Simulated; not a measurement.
# Cu wire along [110], 8 atoms a period: bands by functional and under strain, part 2 of 3

Aim: is the Cu wire along [110], 8 atoms a period a metal or a semiconductor?

DFT PBE, plane waves, PAW; relaxation of a wire's period (the session's first sound run).

So far. Step 2 (Relaxing the period): The cell's length comes to 2.488 Å with spin left out.

## (3) Bands of the perfect wire

This step: DFT PBE, plane waves, PAW; bands of a perfect wire.

At the relaxed period the bands are computed along the axis; those that cross an energy going forward count the channels that a perfect wire would open there.

input.yaml

```yaml
crystal:
  lattice:
    - [12.245, 0.0, 0.0]
    - [0.0, 11.934, 0.0]
    - [0.0, 0.0, 2.4878033455]
  atoms:
    - { symbol: Cu, position: [0.425775051, 0.389590764, 0.0] }
    - { symbol: Cu, position: [0.71747876, 0.394619554, 0.0] }
    - { symbol: Cu, position: [0.289322966, 0.499983041, 0.5] }
    - { symbol: Cu, position: [0.57371133, 0.29011595, 0.5] }
    - { symbol: Cu, position: [0.573194279, 0.499983041, 0.5] }
    - { symbol: Cu, position: [0.57371133, 0.709850132, 0.5] }
    - { symbol: Cu, position: [0.425775051, 0.610375319, 0.0] }
    - { symbol: Cu, position: [0.71747876, 0.605346529, 0.0] }
kpoints:
  mp_grid: { grid: [1, 1, 33] }
  band_path: { path: ["Γ", Z], npoints: 50 }
scf:
  occupations: { method: fermi_dirac, width: 0.05 }
hamiltonian:
  xc: pbe
output:
  dos: { e_range: [-5, 4] }
  write_potential: true
  write_density: true
  volumetric_format: npy
  elf: true
```

The run is started by

```sh
> dft run input.yaml --threads 8 --pin off --max-ram 16384MiB --backend cpu --events-out ev --progress --plain --runs-dir out
```

Numbers of over 12 decimals in the logs are rounded to 6 here.

Log:

```text
[...]
Crystal: 8 atoms, lattice volume = 363.547 Å³
Basis set: ecut = 420 eV, 7087 PW (Γ)
Bands: 92, of which v1, the nominal top of the filled ones, is band 76 counted from 1 (75 counted from 0)
Symmetry: 4 space group operations
[...]
k-points: 17 of 33
[...]
SCF iter   1: F=—  HF=-52996.133738 eV  |F-HF|=—  |Δ(HF+E_count)|=         —  Δρ=2.44e-3  dr2=4.27e-2  ethr=1.77e-3  ⟨swp⟩=7.4  Hψ=6450  notcnv=0  defer=58
[...]
SCF iter   9: F=-52996.144342 eV  HF=-52996.144342 eV  |F-HF|=5.99e-8  |Δ(HF+E_count)|=   8.77e-8  Δρ=4.22e-6  dr2=6.17e-8  ethr=6.58e-11  ⟨swp⟩=12.0  Hψ=6948  notcnv=0
SCF 1 converged in 9 iterations: F = -52996.144342 eV  dr2 = 6.17e-8
[...]
NSCF: frozen V_eff on 51 k-points
WARN: The output density's exchange-correlation potential varies sharply where the density is thin. Do not read a vacuum level from v_tot or v_xc, or from such a field of the output density. On a cell that repeats whose density bears no net charge and no dipole along the vacuum's axis use v_es (v_loc + v_h of the components); under efield.dipole_correction with no amplitude use v_es + v_field, which holds any externa [...]
SCF converged after 9 iterations
Free energy (F): -52996.144342 eV
[...]
Internal energy: -52996.128875 eV  (E = F + TS)
E sigma→0 (E₀):  -52996.136608 eV
Entropy (-TS):   -0.015467 eV (-1.933 meV/atom)
Fermi energy:    1.092508 eV
[...]
--- Band table (eV; the first three rows and the last of 17) ---
  k-point 0: bands = [... 72 lower, -0.3140, -0.2883, -0.1884, -0.1823, -0.1058, 0.3075, 1.6298, 1.7613, ... 12 higher]
  k-point 1: bands = [... 72 lower, -0.3139, -0.3028, -0.2011, -0.1993, -0.0419, 0.3366, 1.6775, 1.8012, ... 12 higher]
  k-point 2: bands = [... 72 lower, -0.3602, -0.3077, -0.2343, -0.1843, 0.0888, 0.4192, 1.8084, 1.9134, ... 12 higher]
  k-point 16: bands = [... 72 lower, 1.2457, 1.7908, 1.9881, 2.5187, 2.5958, 3.1787, 4.3007, 4.4775, ... 12 higher]
```

It took 44 s on 8 threads of Intel Xeon at 2.50GHz (Skylake/Cascade Lake), shared host; peak memory 2.3 GiB.

This step gave:

- energy at zero smearing: -52996.1366 eV
- band gap: 0 eV

The electronic bands at the labelled points (eV, zero at the Fermi level):

| point | band 73 | band 74 | band 75 | band 76 | band 77 | band 78 | band 79 | band 80 |
| --- | --- | --- | --- | --- | --- | --- | --- | --- |
| Γ | -1.41 | -1.38 | -1.28 | -1.27 | -1.20 | -0.79 | 0.54 | 0.67 |
| Z | 0.35 | 0.54 | 0.95 | 1.44 | 1.74 | 1.77 | 3.23 | 3.43 |

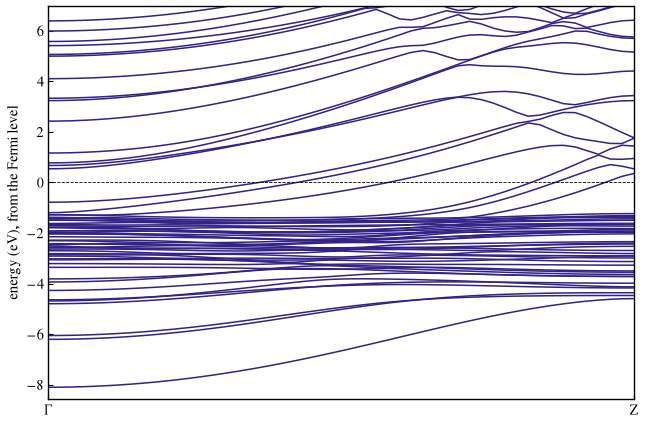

Electronic bands along the path.

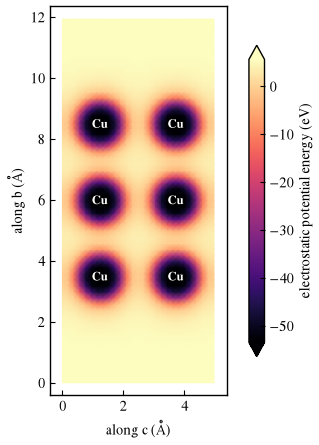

Electrostatic potential energy in the cb plane at fractional x = 0.573, with atoms of Cu within 0.2 Å of it. With pseudopotentials it is smooth inside the atoms' cores, unlike the true potential.

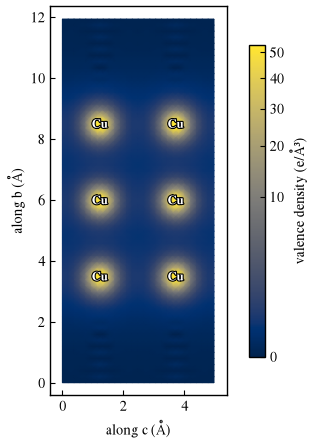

Valence density in the cb plane at fractional x = 0.573, with atoms of Cu within 0.2 Å of it. It is the smooth field of the valence electrons, not physical close to the nuclei. The colour scale is stretched toward low values.

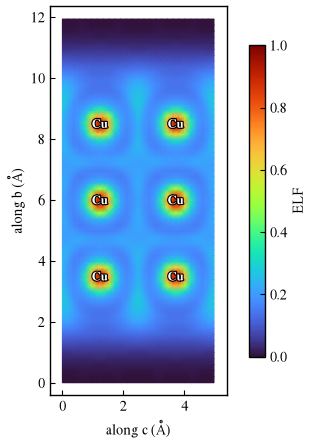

ELF in the cb plane at fractional x = 0.573, with atoms of Cu within 0.2 Å of it. It is the smooth field of the valence electrons, not physical close to the nuclei.

Between Γ and Z the bands cross the Fermi level 6 times, so a perfect wire would conduct at least 6 G₀, with spin left out.

## (4) Levels at the same atoms, k-mesh 1×1×25

This step: DFT LDA, plane waves, PAW; bands of a perfect wire at the PBE geometry.

The atoms stay at the PBE geometry and the functional changes. At fixed atoms LDA and the gradient-corrected functionals usually give like bands; this run checks that. Against the first PBE run of this kind, the mesh along the wire has 25 points against 33.

input.yaml, as its differences from that of step 3:

```diff
@@ -15,3 +15,3 @@
 kpoints:
-  mp_grid: { grid: [1, 1, 33] }
+  mp_grid: { grid: [1, 1, 25] }
   band_path: { path: ["Γ", Z], npoints: 50 }
@@ -20,8 +20,2 @@
 hamiltonian:
-  xc: pbe
-output:
-  dos: { e_range: [-5, 4] }
-  write_potential: true
-  write_density: true
-  volumetric_format: npy
-  elf: true
+  xc: lda
```

Log:

```text
[...]
Crystal: 8 atoms, lattice volume = 363.547 Å³
Basis set: ecut = 420 eV, 7087 PW (Γ)
Bands: 92, of which v1, the nominal top of the filled ones, is band 76 counted from 1 (75 counted from 0)
Symmetry: 4 space group operations
[...]
k-points: 13 of 25
[...]
SCF iter   1: F=—  HF=-52438.657190 eV  |F-HF|=—  |Δ(HF+E_count)|=         —  Δρ=1.10e-2  dr2=2.40e-1  ethr=1.77e-3  ⟨swp⟩=7.5  Hψ=5011  notcnv=0  defer=45
[...]
SCF iter   9: F=-52438.609091 eV  HF=-52438.609091 eV  |F-HF|=8.02e-8  |Δ(HF+E_count)|=   5.25e-8  Δρ=6.29e-6  dr2=6.99e-8  ethr=6.58e-11  ⟨swp⟩=12.2  Hψ=5507  notcnv=0
SCF 1 converged in 9 iterations: F = -52438.609091 eV  dr2 = 6.99e-8
[...]
SCF converged after 9 iterations
Free energy (F): -52438.609091 eV
[...]
Internal energy: -52438.592146 eV  (E = F + TS)
E sigma→0 (E₀):  -52438.600619 eV
Entropy (-TS):   -0.016945 eV (-2.118 meV/atom)
Fermi energy:    0.713323 eV
[...]
--- Band table (eV; the first three rows and the last of 13) ---
  k-point 0: bands = [... 72 lower, -0.6967, -0.6732, -0.5832, -0.5708, -0.4797, -0.0550, 1.2824, 1.4024, ... 12 higher]
  k-point 1: bands = [... 72 lower, -0.7106, -0.6795, -0.6007, -0.5919, -0.3801, -0.0057, 1.3614, 1.4696, ... 12 higher]
  k-point 2: bands = [... 72 lower, -0.7729, -0.7242, -0.6451, -0.5208, -0.1876, 0.1304, 1.5669, 1.6508, ... 12 higher]
  k-point 12: bands = [... 72 lower, 0.7854, 1.4209, 1.6470, 2.0438, 2.2518, 2.9169, 3.9110, 4.0729, ... 12 higher]
```

Wall time 35 s (8 threads); peak memory 2.1 GiB.

Numbers from this step:

| Item | Value |
| --- | --- |
| energy at zero smearing | -52438.6006 eV |

The electronic bands at the labelled points (eV, zero at the Fermi level):

| point | band 73 | band 74 | band 75 | band 76 | band 77 | band 78 | band 79 | band 80 |
| --- | --- | --- | --- | --- | --- | --- | --- | --- |
| Γ | -1.41 | -1.39 | -1.30 | -1.28 | -1.19 | -0.77 | 0.57 | 0.69 |
| Z | 0.36 | 0.54 | 0.96 | 1.43 | 1.74 | 1.79 | 3.24 | 3.44 |

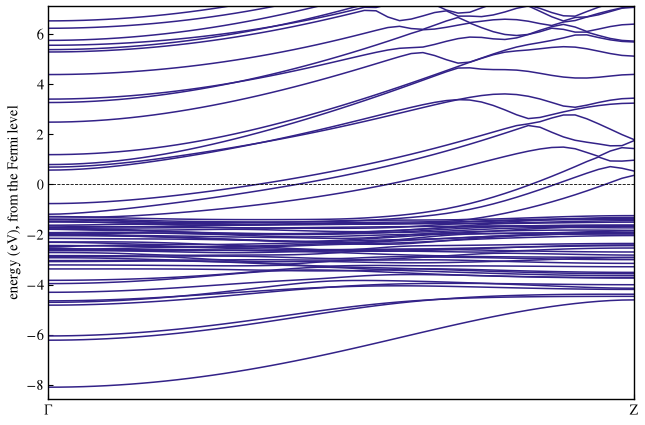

Electronic bands along the path.

Bands cross the Fermi level, as under PBE at the relaxed period.

## (5) Another level of theory, k-mesh 1×1×25

This step: DFT PBEsol, plane waves, PAW; bands of a perfect wire at the PBE geometry.

The atoms stay at the PBE geometry and the functional changes. At fixed atoms LDA and the gradient-corrected functionals usually give like bands; this run checks that. Against the first PBE run of this kind, the mesh along the wire has 25 points against 33.

input.yaml, as its differences from that of step 4:

```diff
@@ -20,2 +20,2 @@
 hamiltonian:
-  xc: lda
+  xc: pbesol
```

Log:

```text
[...]
Crystal: 8 atoms, lattice volume = 363.547 Å³
Basis set: ecut = 420 eV, 7087 PW (Γ)
Bands: 92, of which v1, the nominal top of the filled ones, is band 76 counted from 1 (75 counted from 0)
Symmetry: 4 space group operations
[...]
k-points: 13 of 25
[...]
--- Band table (eV; the first three rows and the last of 13) ---
  k-point 0: bands = [... 72 lower, -0.4169, -0.3941, -0.3035, -0.2909, -0.2219, 0.2042, 1.5055, 1.6429, ... 12 higher]
  k-point 1: bands = [... 72 lower, -0.4329, -0.4052, -0.3216, -0.3153, -0.1189, 0.2538, 1.5881, 1.7118, ... 12 higher]
  k-point 2: bands = [... 72 lower, -0.4954, -0.4462, -0.3651, -0.2495, 0.0746, 0.3905, 1.8030, 1.8976, ... 12 higher]
  k-point 12: bands = [... 72 lower, 1.0387, 1.6522, 1.8839, 2.2853, 2.4761, 3.1516, 4.1497, 4.3047, ... 12 higher]
[key lines of the parts left out:]
SCF converged after 10 iterations
Free energy (F): -52703.755077 eV
Fermi energy:    0.966901 eV
```

Run time: 37 s. Hardware: 8 threads; peak memory 2.1 GiB; 4.6 min of CPU time.

Bands cross the Fermi level, as under PBE at the relaxed period.

## (6) Another level of theory, cutoff 500 eV, k-mesh 1×1×25

This step: DFT r2SCAN, plane waves, PAW; bands of a perfect wire at the PBE geometry.

The atoms stay at the PBE geometry and the functional changes. r2SCAN also reads the kinetic-energy density; it often gives larger moments and wider gaps than PBE, at a higher cost. Against the first PBE run of this kind, the cutoff is 500 eV against 420 and the mesh along the wire has 25 points against 33.

input.yaml, as its differences from that of step 5:

```diff
@@ -20,2 +20,2 @@
 hamiltonian:
-  xc: pbesol
+  xc: r2scan
```

Log:

```text
[...]
Crystal: 8 atoms, lattice volume = 363.547 Å³
Basis set: ecut = 500 eV, 9295 PW (Γ), exchange–correlation on 360×360×80 points (64 copies of the dense FFT grid, shifted against one another)
Bands: 92, of which v1, the nominal top of the filled ones, is band 76 counted from 1 (75 counted from 0)
Symmetry: 4 space group operations
[...]
k-points: 13 of 25
[...]
--- Band table (eV; the first three rows and the last of 13) ---
  k-point 0: bands = [... 72 lower, -0.4625, -0.4554, -0.3622, -0.3493, -0.2164, 0.2281, 1.5764, 1.7309, ... 12 higher]
  k-point 1: bands = [... 72 lower, -0.4997, -0.4491, -0.3774, -0.3593, -0.1177, 0.2793, 1.6627, 1.8022, ... 12 higher]
  k-point 2: bands = [... 72 lower, -0.5639, -0.5062, -0.4217, -0.2707, 0.0823, 0.4209, 1.8906, 1.9965, ... 12 higher]
  k-point 12: bands = [... 72 lower, 1.0865, 1.7371, 1.9674, 2.4013, 2.5780, 3.2984, 4.3522, 4.4911, ... 12 higher]
[key lines of the parts left out:]
SCF converged after 11 iterations
Free energy (F): -53043.736723 eV
Fermi energy:    1.020384 eV
```

The job ended after 80 s (8 threads; peak memory 3.1 GiB).

Bands cross the Fermi level, as under PBE at the relaxed period.

(Continued in part 3 of 3.)

[Logs are printed without paths, hosts, clocks, repeated set-up lines and the standing remarks that a program may print on its own settings, such as how far it seeks lower states.]

[Hosts, paths, dates, database ids (printed as entryN), source tags and the programs' standing remarks are cut or masked in the printed files.]
